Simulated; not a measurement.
Single-point calculation of YbS

System: YbS (slab, 6 atoms in the cell).
Method: DFT, PBEsol, plane waves, PAW, no spin polarisation.

Figures and captions count atoms from 1; the log counts them from 0 in places.

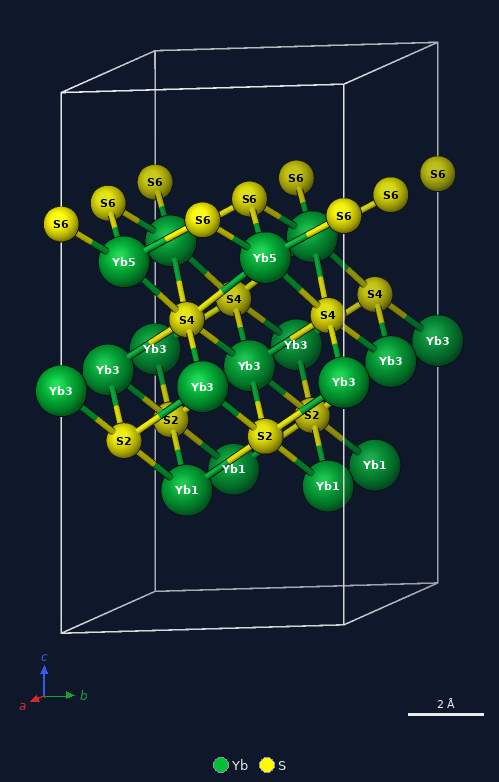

Fig. 1: The structure as given in the input (ball-and-stick view of the 2 × 2 repeat of the cell, with the vacuum cut short, seen slightly off an axis; atoms are numbered from 1 in the order of the input). Near neighbours in the crystal (not all of them lie inside the picture): Yb has 3 S at 2.73 Å; S has 6 Yb at 2.68 to 2.87 Å; Yb has 6 S at 2.56 to 2.87 Å; S has 3 Yb at 2.56 Å.

**Input**
```yaml
crystal:
  lattice:
    - [3.8645146752, 0.0, 0.0]
    - [-1.9322573376, 3.346767882, 0.0]
    - [0.0, 0.0, 24.888407548]
  atoms:
    - { symbol: Yb, position: [0.3333333333, 0.6666666667, 0.3415244621] }
    - { symbol: S, position: [0.6666666667, 0.3333333333, 0.4049146773] }
    - { symbol: Yb, position: [0.0, 0.0, 0.4683048924] }
    - { symbol: S, position: [0.3333333333, 0.6666666667, 0.5278186734] }
    - { symbol: Yb, position: [0.6666666667, 0.3333333333, 0.6000369596] }
    - { symbol: S, position: [0.0, 0.0, 0.6503708288] }
basis:
  ecutwfc: 420
kpoints:
  mp_grid: { grid: [9, 9, 1] }
hamiltonian:
  xc: pbesol
scf:
  occupations: { method: gaussian, width: 0.1 }
output:
  forces: true
  eigenvalues: true
efield:
  axis: 3
  dipole_correction: true
  ramp_width: 0.04
```

Command:
```bash
dft run input.yaml --threads 4 --pin off --max-ram 10240MiB --backend cpu --events-out ev --progress --plain --runs-dir out
```

**Log**
```
Engine: dft, aarch64-unknown-linux-gnu
Pseudopotentials: kind: paw
Pseudopotential: Yb, paw, valence charge 24, recommended cutoff 420 eV (normal), Yb.paw
Pseudopotential: S, paw, valence charge 6, recommended cutoff 420 eV (normal), S.paw
Functional definition: PBEsol
  exchange = pbesol_x
  correlation = pbesol_c
Crystal: 6 atoms, lattice volume = 321.898 Å³
Basis set: ecut = 420 eV, 6323 PW (Γ), exchange–correlation on 54×54×360 points (8 copies of the dense FFT grid, shifted against one another)
Bands: 54, of which v1, the nominal top of the filled ones, is band 45 counted from 1 (44 counted from 0)
Symmetry: 6 space group operations
Space group: P3m1 (ITA 156), of the structure as read, at distance tolerance 6.9e-5 Å
k-points: 12 of 81 (time reversal used)
Non-local potential: Yb, projectors of the file, l = 0: 3, l = 1: 2, l = 2: 2, l = 3: 3
Non-local potential: S, projectors of the file, l = 0: 2, l = 1: 2, l = 2: 2
PAW form: soft (Blöchl's): semilocal exchange-correlation on the pseudo side does not see the compensation charge
PAW frozen core: Yb, regenerated for the run's functional, and the local potential with it (the file was generated under x = pbe(κ = 0.804, μ = 0.2195149727645171), c = pbe(β = 0.06672455060314922))
PAW frozen core: S, regenerated for the run's functional, and the local potential with it (the file was generated under x = pbe(κ = 0.804, μ = 0.2195149727645171), c = pbe(β = 0.06672455060314922))
PAW one-centre angular grid: Yb, 590 points (default); XC on 64 Gauss nodes
PAW one-centre angular grid: S, 110 points (default); XC on 64 Gauss nodes
Initial density: superposition of atomic densities (neutral atoms: chi_scale 0, normalization atom), corrected by the library's trained network
Initial wavefunctions: pseudopotential atomic-orbital guess
Functional: x = pbesol(κ = 0.804, μ = 0.12345679012345678), c = pbesol(β = 0.046)
SCF iter   1: F=—  HF=-43694.208485 eV  |F-HF|=—  |Δ(HF+E_count)|=         —  Δρ=8.10e-3  dr2=7.55e-1  ethr=1.77e-3  p=-0.267 e·Å  D=-1.50e-1 V/Å  ΔV_dip=3.74 eV  dr2_dipole=3.31e-1  V_vac-E_F(+/−)=7.06/3.32 eV  ⟨swp⟩=7.2  Hψ=2764  notcnv=0  defer=4
efield: sawtooth ramp at fractional position 0.9759 (placed from the atoms, in the widest stretch of the axis that holds none; the zero of the levels goes with the place), width 0.0400; the density the first Hamiltonian is built on has a dipole p = -0.267 e·Å; the dipole correction subtracts the counter field D = -1.50e-1 V/Å, which shifts the + side's vacuum level by +3.74 eV against the − side's; the planar-averaged density in the ramp window peaks in size at 1.9e-5 e/Å³
preconditioner: auto → LDOS  [metal: Δε(μ)=0.043 eV  Ē_g=9.762 eV  σ=0.100 eV  W_gap=0.24  n_scr=70 (ndim 8)  ℏωp=19.0 eV  f_vac=0.553  D(μ)=10.77/eV (n_scr^D=96)  β→1.0]
SCF iter   2: F=—  HF=-43695.272949 eV  |F-HF|=—  |Δ(HF+E_count)|=    1.06e0  Δρ=1.23e-1  dr2=7.00e1  ethr=8.39e-4  p=-0.243 e·Å  D=-1.36e-1 V/Å  ΔV_dip=3.39 eV  dr2_dipole=9.36e0  V_vac-E_F(+/−)=6.33/2.94 eV  ⟨swp⟩=3.3  Hψ=1455  notcnv=0  defer=32  recentre
SCF iter   3: F=—  HF=-43694.205353 eV  |F-HF|=—  |Δ(HF+E_count)|=    1.07e0  Δρ=7.06e-3  dr2=2.99e-1  ethr=8.39e-4  p=-0.260 e·Å  D=-1.46e-1 V/Å  ΔV_dip=3.64 eV  dr2_dipole=7.56e-2  V_vac-E_F(+/−)=7.02/3.38 eV  ⟨swp⟩=3.1  Hψ=1437  notcnv=0  defer=5
SCF iter   4: F=—  HF=-43694.199937 eV  |F-HF|=—  |Δ(HF+E_count)|=   5.42e-3  Δρ=6.44e-3  dr2=2.48e-1  ethr=3.32e-4  p=-0.258 e·Å  D=-1.45e-1 V/Å  ΔV_dip=3.61 eV  dr2_dipole=6.22e-2  V_vac-E_F(+/−)=7.01/3.40 eV  ⟨swp⟩=1.0  Hψ=756  notcnv=0  defer=5
SCF iter   5: F=—  HF=-43694.187621 eV  |F-HF|=—  |Δ(HF+E_count)|=   1.23e-2  Δρ=4.90e-3  dr2=1.37e-1  ethr=2.75e-4  p=-0.253 e·Å  D=-1.42e-1 V/Å  ΔV_dip=3.54 eV  dr2_dipole=2.74e-2  V_vac-E_F(+/−)=6.99/3.45 eV  ⟨swp⟩=1.1  Hψ=619  notcnv=0  defer=5
SCF iter   6: F=—  HF=-43694.179187 eV  |F-HF|=—  |Δ(HF+E_count)|=   8.43e-3  Δρ=3.55e-3  dr2=8.77e-2  ethr=1.52e-4  p=-0.242 e·Å  D=-1.36e-1 V/Å  ΔV_dip=3.39 eV  dr2_dipole=2.61e-2  V_vac-E_F(+/−)=6.94/3.55 eV  ⟨swp⟩=1.2  Hψ=621  notcnv=0  defer=5
SCF iter   7: F=—  HF=-43694.176530 eV  |F-HF|=—  |Δ(HF+E_count)|=   2.66e-3  Δρ=2.42e-3  dr2=2.80e-2  ethr=9.75e-5  p=-0.236 e·Å  D=-1.33e-1 V/Å  ΔV_dip=3.30 eV  dr2_dipole=4.05e-3  V_vac-E_F(+/−)=6.92/3.62 eV  ⟨swp⟩=1.1  Hψ=619  notcnv=0  defer=5
SCF iter   8: F=—  HF=-43694.176792 eV  |F-HF|=—  |Δ(HF+E_count)|=   2.62e-4  Δρ=2.30e-3  dr2=2.27e-2  ethr=3.11e-5  p=-0.232 e·Å  D=-1.30e-1 V/Å  ΔV_dip=3.24 eV  dr2_dipole=3.11e-3  V_vac-E_F(+/−)=6.91/3.67 eV  ⟨swp⟩=1.2  Hψ=620  notcnv=0  defer=5
SCF iter   9: F=—  HF=-43694.175841 eV  |F-HF|=—  |Δ(HF+E_count)|=   9.51e-4  Δρ=1.60e-3  dr2=9.67e-3  ethr=2.53e-5  p=-0.231 e·Å  D=-1.30e-1 V/Å  ΔV_dip=3.23 eV  dr2_dipole=6.21e-4  V_vac-E_F(+/−)=6.91/3.68 eV  ⟨swp⟩=1.2  Hψ=646  notcnv=0  defer=5
SCF iter  10: F=—  HF=-43694.175030 eV  |F-HF|=—  |Δ(HF+E_count)|=   8.11e-4  Δρ=4.87e-4  dr2=4.99e-3  ethr=1.07e-5  p=-0.230 e·Å  D=-1.29e-1 V/Å  ΔV_dip=3.22 eV  dr2_dipole=1.75e-3  V_vac-E_F(+/−)=6.90/3.68 eV  ⟨swp⟩=1.6  Hψ=765  notcnv=0  defer=24
SCF iter  11: F=—  HF=-43694.175001 eV  |F-HF|=—  |Δ(HF+E_count)|=   2.92e-5  Δρ=4.18e-4  dr2=1.10e-3  ethr=5.54e-6  p=-0.230 e·Å  D=-1.29e-1 V/Å  ΔV_dip=3.22 eV  dr2_dipole=2.11e-5  V_vac-E_F(+/−)=6.90/3.68 eV  ⟨swp⟩=1.2  Hψ=621  notcnv=0  defer=24
SCF iter  12: F=—  HF=-43694.174952 eV  |F-HF|=—  |Δ(HF+E_count)|=   4.94e-5  Δρ=6.05e-4  dr2=2.10e-3  ethr=1.22e-6  p=-0.231 e·Å  D=-1.30e-1 V/Å  ΔV_dip=3.23 eV  dr2_dipole=3.40e-4  V_vac-E_F(+/−)=6.90/3.67 eV  ⟨swp⟩=1.6  Hψ=638  notcnv=0  defer=24
SCF iter  13: F=—  HF=-43694.174942 eV  |F-HF|=—  |Δ(HF+E_count)|=   9.55e-6  Δρ=5.46e-4  dr2=1.70e-3  ethr=1.22e-6  p=-0.231 e·Å  D=-1.30e-1 V/Å  ΔV_dip=3.23 eV  dr2_dipole=2.52e-4  V_vac-E_F(+/−)=6.90/3.67 eV  ⟨swp⟩=1.1  Hψ=620  notcnv=0  defer=24
SCF iter  14: F=—  HF=-43694.174913 eV  |F-HF|=—  |Δ(HF+E_count)|=   2.91e-5  Δρ=3.02e-4  dr2=4.54e-4  ethr=1.22e-6  p=-0.232 e·Å  D=-1.30e-1 V/Å  ΔV_dip=3.24 eV  dr2_dipole=1.13e-5  V_vac-E_F(+/−)=6.89/3.66 eV  ⟨swp⟩=1.0  Hψ=619  notcnv=0  defer=24
SCF iter  15: F=—  HF=-43694.174910 eV  |F-HF|=—  |Δ(HF+E_count)|=   3.19e-6  Δρ=2.10e-4  dr2=2.11e-4  ethr=5.05e-7  p=-0.232 e·Å  D=-1.30e-1 V/Å  ΔV_dip=3.24 eV  dr2_dipole=5.70e-7  V_vac-E_F(+/−)=6.89/3.65 eV  ⟨swp⟩=1.2  Hψ=622  notcnv=0  defer=24
SCF iter  16: F=—  HF=-43694.174902 eV  |F-HF|=—  |Δ(HF+E_count)|=   7.88e-6  Δρ=1.31e-4  dr2=6.81e-5  ethr=2.35e-7  p=-0.231 e·Å  D=-1.30e-1 V/Å  ΔV_dip=3.24 eV  dr2_dipole=2.71e-6  V_vac-E_F(+/−)=6.89/3.65 eV  ⟨swp⟩=1.7  Hψ=709  notcnv=0  defer=24
SCF iter  17: F=—  HF=-43694.174960 eV  |F-HF|=—  |Δ(HF+E_count)|=   5.79e-5  Δρ=2.70e-5  dr2=6.65e-6  ethr=7.57e-8  p=-0.231 e·Å  D=-1.30e-1 V/Å  ΔV_dip=3.23 eV  dr2_dipole=2.58e-6  V_vac-E_F(+/−)=6.89/3.66 eV  ⟨swp⟩=1.9  Hψ=803  notcnv=0  defer=24
SCF iter  18: F=—  HF=-43694.174960 eV  |F-HF|=—  |Δ(HF+E_count)|=   1.42e-8  Δρ=7.26e-5  dr2=4.10e-5  ethr=7.38e-9  p=-0.231 e·Å  D=-1.30e-1 V/Å  ΔV_dip=3.23 eV  dr2_dipole=9.33e-6  V_vac-E_F(+/−)=6.89/3.66 eV  ⟨swp⟩=2.0  Hψ=1016  notcnv=0  defer=24
SCF iter  19: F=—  HF=-43694.174960 eV  |F-HF|=—  |Δ(HF+E_count)|=   2.51e-7  Δρ=4.51e-5  dr2=1.28e-5  ethr=7.38e-9  p=-0.231 e·Å  D=-1.30e-1 V/Å  ΔV_dip=3.23 eV  dr2_dipole=3.61e-6  V_vac-E_F(+/−)=6.89/3.66 eV  ⟨swp⟩=2.3  Hψ=843  notcnv=0  defer=24
SCF iter  20: F=—  HF=-43694.174960 eV  |F-HF|=—  |Δ(HF+E_count)|=   4.14e-7  Δρ=2.14e-5  dr2=2.86e-6  ethr=7.38e-9  p=-0.231 e·Å  D=-1.30e-1 V/Å  ΔV_dip=3.23 eV  dr2_dipole=8.19e-7  V_vac-E_F(+/−)=6.89/3.66 eV  ⟨swp⟩=1.2  Hψ=622  notcnv=0  defer=24
SCF iter  21: F=—  HF=-43694.174960 eV  |F-HF|=—  |Δ(HF+E_count)|=   7.58e-8  Δρ=9.95e-6  dr2=5.22e-7  ethr=3.18e-9  p=-0.231 e·Å  D=-1.30e-1 V/Å  ΔV_dip=3.23 eV  dr2_dipole=3.09e-8  V_vac-E_F(+/−)=6.89/3.66 eV  ⟨swp⟩=1.2  Hψ=622  notcnv=0  defer=24
SCF iter  22: F=—  HF=-43694.174960 eV  |F-HF|=—  |Δ(HF+E_count)|=   1.73e-8  Δρ=5.95e-6  dr2=2.56e-7  ethr=5.80e-10  p=-0.231 e·Å  D=-1.30e-1 V/Å  ΔV_dip=3.23 eV  dr2_dipole=3.44e-8  V_vac-E_F(+/−)=6.89/3.66 eV  ⟨swp⟩=1.3  Hψ=667  notcnv=0  defer=24
SCF iter  23: F=—  HF=-43694.174960 eV  |F-HF|=—  |Δ(HF+E_count)|=   1.79e-8  Δρ=6.65e-6  dr2=2.75e-7  ethr=2.84e-10  p=-0.231 e·Å  D=-1.30e-1 V/Å  ΔV_dip=3.23 eV  dr2_dipole=3.49e-8  V_vac-E_F(+/−)=6.89/3.66 eV  ⟨swp⟩=1.4  Hψ=624  notcnv=0  defer=24
SCF iter  24: F=-43694.174960 eV  HF=-43694.174960 eV  |F-HF|=7.82e-8  |Δ(HF+E_count)|=  8.51e-10  Δρ=2.72e-6  dr2=6.48e-8  ethr=1.11e-10  p=-0.231 e·Å  D=-1.30e-1 V/Å  ΔV_dip=3.23 eV  dr2_dipole=1.28e-8  V_vac-E_F(+/−)=6.89/3.66 eV  ⟨swp⟩=13.4  Hψ=3105  notcnv=0
SCF 1 converged in 24 iterations: F = -43694.174960 eV  dr2 = 6.48e-8
  greatest PAW one-centre occupation: 0.997 electrons in one spin orbital (limit 2), on the Yb atom at site 4 (counted from 0), in its partial waves of l = 0
```

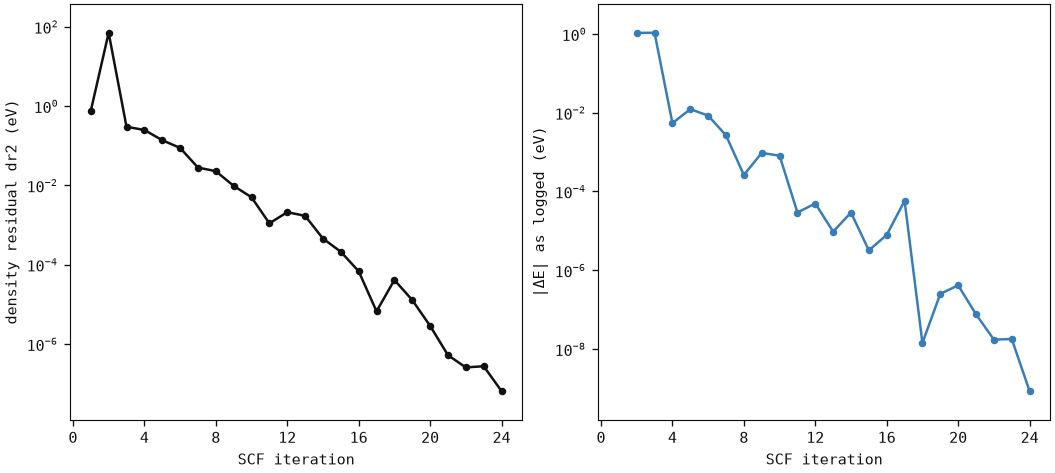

Fig. 2: Convergence of the self-consistent field: density residual dr2 and size of the energy change against the SCF iteration. The residual falls unevenly and jumps up by a factor of two or more 2 times on the way down.

```
SCF converged after 24 iterations
Free energy (F): -43694.174960 eV
Harris-Foulkes:  -43694.174960 eV  (|F-HF|=7.82e-8)
Internal energy: -43694.124028 eV  (E = F + TS)
E sigma→0 (E₀):  -43694.149494 eV
Entropy (-TS):   -0.050932 eV (-8.489 meV/atom)
Fermi energy:    1.697978 eV
Dipole field:    D = -0.129786 V/Å  (p = -0.230879 e·Å, saw-weighted, corrected)
Work function:   Φ+ = 6.8878 eV   Φ− = 3.6577 eV
Levels:          The Fermi level and band energies are counted from a zero that moves with the ramp; work functions are not
--- Per-component energies (eV) ---
  E_band       = -727.963844
  E_kinetic    = 1407.648411
  E_local      = -110402.615080  (includes V_loc(G=0)·N_el)
  E_nonlocal   = 1717.034820
  E_hartree    = 53540.617168
  E_xc         = -785.404877
  E_vxc        = -884.680912  (∫ρ·V_xc dr)
  E_paw        = -23444.990477  (= ΣΔE_a)
  E_vpaw       = 357.552257  (= ΣTr[D̂ρ^β])
  E_aug_tail   = 0.000012  (compensation charges beyond the density's cutoff)
  E_efield     = 0.014982  (sawtooth field / dipole correction)
  E_vefield    = -4.168847  (∫n·V_field dr)
  E_ewald      = 34269.997582
  E_core_change = 3.573430  (= ΣΔE_core)
  E_smearing   = -0.050932  (= −TS)
  E_closure    = -0.000000  (closes the sum)
  Σ components = -43694.174960   (vs F -43694.174960, Δ=0.00e0)
--- Forces (eV/Å), atoms counted from 1 ---
  atom   1  Yb    -0.00000000     0.00000000    -0.07665602
  atom   2  S      0.00000000    -0.00000000    -0.28348036
  atom   3  Yb     0.00000000     0.00000000     0.35678498
  atom   4  S      0.00000000     0.00000000     0.01412681
  atom   5  Yb     0.00000000     0.00000000     0.00207780
  atom   6  S      0.00000000     0.00000000    -0.01282437
  max |Σ_I F_I| component: 2.88e-5 eV/Å
--- Band table (eV; the first three rows and the last of 12) ---
  k-point 0: bands = ["-50.0131", "-49.5973", "-49.1694", "-22.5155", "-22.3599", "-22.3599", "-22.0570", "-21.8785", "-21.8785", "-21.4654", "-21.2973", "-21.2973", "-12.3058", "-11.2454", "-9.3037", "-3.9999", "-2.1603", "-2.0903", "-2.0903", "-0.9983", "-0.9983", "0.0403", "0.5354", "0.5354", "0.5793", "1.1858", "1.2356", "1.2672", "1.2672", "1.3156", "1.3156", "1.3320", "1.3365", "1.3365", "1.3450", "1.3707", "1.3787", "1.3787", "1.3929", "1.3935", "1.4235", "1.4387", "1.4387", "1.7414", "1.7711", "1.7711", "3.3418", "3.8653", "3.8653", "3.8823", "4.7278", "4.9263", "4.9263", "5.5035"]
  k-point 1: bands = ["-50.0124", "-49.5965", "-49.1686", "-22.5101", "-22.3847", "-22.3655", "-22.0498", "-21.9102", "-21.8849", "-21.4594", "-21.3268", "-21.3033", "-12.2213", "-11.2146", "-9.2617", "-3.8681", "-2.5678", "-2.0943", "-1.8596", "-1.3350", "-1.0459", "0.1149", "0.4101", "0.5424", "0.6779", "1.1920", "1.2326", "1.2675", "1.2696", "1.3121", "1.3136", "1.3204", "1.3248", "1.3331", "1.3438", "1.3606", "1.3665", "1.3770", "1.3847", "1.3922", "1.4107", "1.4521", "1.4618", "1.5456", "1.7288", "1.8209", "3.1726", "3.6887", "4.0466", "4.3520", "4.6713", "5.1378", "5.2137", "5.4612"]
  k-point 2: bands = ["-50.0104", "-49.5944", "-49.1666", "-22.5004", "-22.4426", "-22.3798", "-22.0333", "-21.9867", "-21.9009", "-21.4467", "-21.3981", "-21.3187", "-12.0202", "-11.1292", "-9.1449", "-3.5481", "-3.0582", "-2.1622", "-2.1208", "-1.5792", "-1.1537", "-0.0330", "0.3984", "0.5654", "0.8953", "1.1978", "1.2269", "1.2687", "1.2711", "1.2953", "1.3028", "1.3079", "1.3093", "1.3218", "1.3244", "1.3420", "1.3453", "1.3677", "1.3701", "1.3888", "1.3977", "1.4376", "1.4515", "1.5285", "1.6604", "1.6675", "2.6792", "3.7741", "4.5039", "4.6451", "5.0028", "5.3789", "5.6230", "5.8293"]
  k-point 11: bands = ["-50.0057", "-49.5893", "-49.1617", "-22.5258", "-22.4944", "-22.4505", "-22.0571", "-22.0537", "-21.9867", "-21.4839", "-21.4474", "-21.4058", "-11.6420", "-10.8320", "-8.7982", "-3.4953", "-3.2871", "-2.7041", "-2.3809", "-2.0947", "-1.6755", "-0.2463", "0.0849", "0.6682", "1.2149", "1.2273", "1.2386", "1.2642", "1.2728", "1.2761", "1.2898", "1.2941", "1.3043", "1.3047", "1.3054", "1.3135", "1.3157", "1.3190", "1.3348", "1.3615", "1.3685", "1.3921", "1.4424", "1.4596", "1.5905", "2.5090", "3.0383", "4.5040", "4.6322", "4.6832", "5.3242", "5.9372", "6.1972", "6.9395"]
```

**Summary**

| quantity | value |
| --- | --- |
| outcome | converged |
| electrons treated | 90 |
| free energy | −43694.1750 eV |
| Fermi energy | 1.698 eV |
| gap on the k-point mesh | none (metallic) |
| largest force (length of the vector) | 0.357 eV/Å |
| hardware | 4 threads of Arm Neoverse V2, 24 GiB of memory available, shared host |
| wall time | 8.2 s (CPU time 30 s) |
| peak memory | 0.73 GiB |

**Remarks**

These settings are looser than, or depart from, a standard set-up, so the numbers are not reference values for this system.
